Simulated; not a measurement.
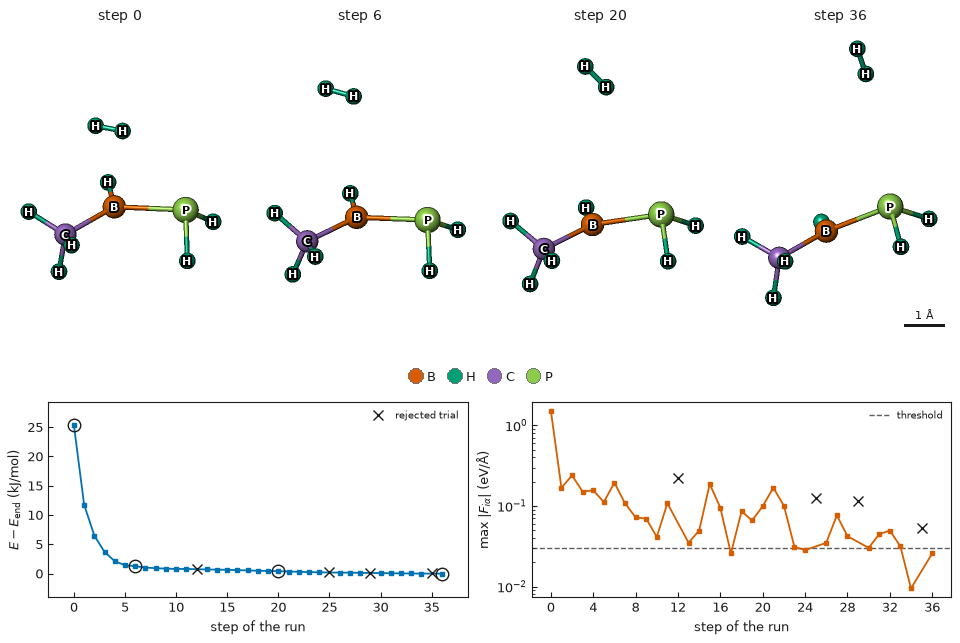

Frames of a relaxation of CH$_{8}$BP, marked on the history of the run. Style: ball-and-stick. Shown face on.

The run was meant to prepare an end point of a later path (reaction) calculation, from a guessed geometry; whether the relaxed structure still is that end point isn't judged here.

The calculation used an electronic-structure code, RHF/def2-SVP.

Input
```yaml
crystal:
  periodic: [false, false, false]
  atoms:
    - { symbol: B, position_ang: [0.236243, 0.765917, -0.231782] }
    - { symbol: H, position_ang: [-0.2549, -0.678142, 1.61887] }
    - { symbol: C, position_ang: [1.505709, -0.097884, -0.592513] }
    - { symbol: H, position_ang: [1.284219, -1.164168, -0.670176] }
    - { symbol: H, position_ang: [1.814355, 0.22896, -1.594876] }
    - { symbol: H, position_ang: [2.360338, 0.045304, 0.070278] }
    - { symbol: H, position_ang: [-0.839063, 0.465343, -0.676767] }
    - { symbol: P, position_ang: [0.274394, 2.333761, 0.871473] }
    - { symbol: H, position_ang: [1.541461, 2.876647, 0.568661] }
    - { symbol: H, position_ang: [-0.509019, 3.209406, 0.092027] }
    - { symbol: H, position_ang: [-0.228837, -0.031144, 1.913605] }
basis:
  gaussian: { orbitals: def2-SVP }
hamiltonian:
  xc: hf
relax:
  f_tol: 0.03
  max_steps: 50
output:
  orbitals: {}
```

Command:
```bash
dft run input.yaml --threads 1 --pin off --max-ram 2048MiB --backend cpu --events-out ev --progress --plain --runs-dir out
```

Describe the path.

Answer. H2 moves most after the best rigid fit: 2.52 Å. Largest moves by element: H 2.52 Å, B 0.75 Å, C 0.67 Å, P 0.45 Å. Some distances before and after: H2–H11 0.711 → 0.748 Å. Among the angles between lasting bonds that change: B1–C3–H4 112.8° → 110.4°, B1–P8–H10 100.3° → 102.5°, B1–C3–H5 105.8° → 107.9°. Over 32 accepted moves (36 points after the start) the energy falls by 25.3 kJ/mol. The largest force component goes from 1.5 to 0.026 eV/Å. The line search rejected the trial steps at points 12, 25, 29, 35 of the run, counted from 0. The forces were under the threshold at step 17 (counted from 0), but the run went on from there. The run took 49 s on 1 thread of Arm Neoverse V1 (shared host), peak memory 0.14 GiB. From step 0 to 6: H2 moves most (1.01 Å), energy −24.0 kJ/mol. From step 6 to 20: H2 moves most (0.81 Å), energy −0.85 kJ/mol. From step 20 to 36: H2 moves most (0.92 Å), energy −0.41 kJ/mol.

Limits of the set-up: the start holds two separate molecules, 2.3 Å apart at their closest, whose relative position is a soft coordinate and is computed without a dispersion correction; Hartree-Fock leaves out electron correlation.
